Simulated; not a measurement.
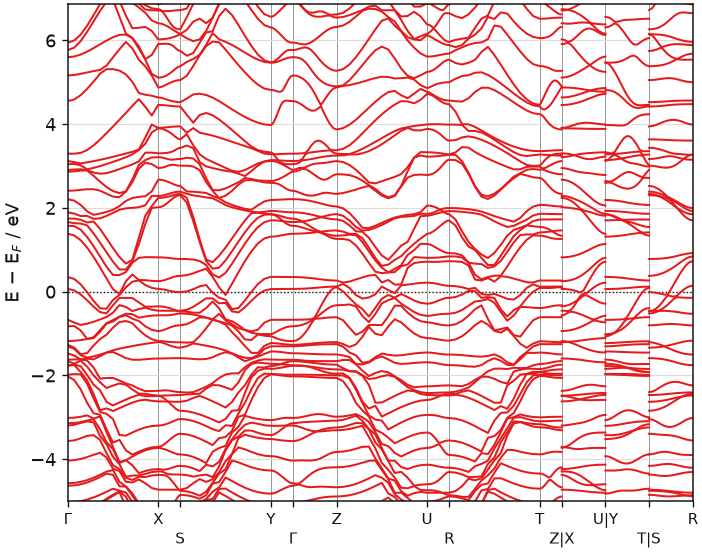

Band structure. Energies are counted from the Fermi level.

### What lattice type does the k path imply?

A primitive orthorhombic lattice: the path Γ–X–S–Y–Γ–Z–U–R–T–Z|X–U|Y–T|S–R runs through the special points of its Brillouin zone.

Structure: W2Br3, space group Pmm2, 10 atoms in the cell.

Method: DFT PBE, scalar-relativistic, plane waves, PAW, no spin polarisation, 12×4×6 k mesh, 420 eV cutoff, Gaussian smearing of 0.1 eV.

### Metal, semiconductor or insulator?

A metal: bands cross the Fermi level along this path.

### Which levels at X lie nearest to the Fermi level?

At X the nearest levels lie 0.35 eV below and 0.06 eV above the Fermi level.

The structure is an invented one, so it need not be a known or stable phase. Spin-orbit coupling is left out, which matters for W.

Run time: the PBE single point behind this (10 atoms in its input) took 5.8 min on one thread of Intel Xeon 6975P-C (Granite Rapids), with a peak memory of 2.1 GiB. The host was shared, so the time is rough. The program was a development build.
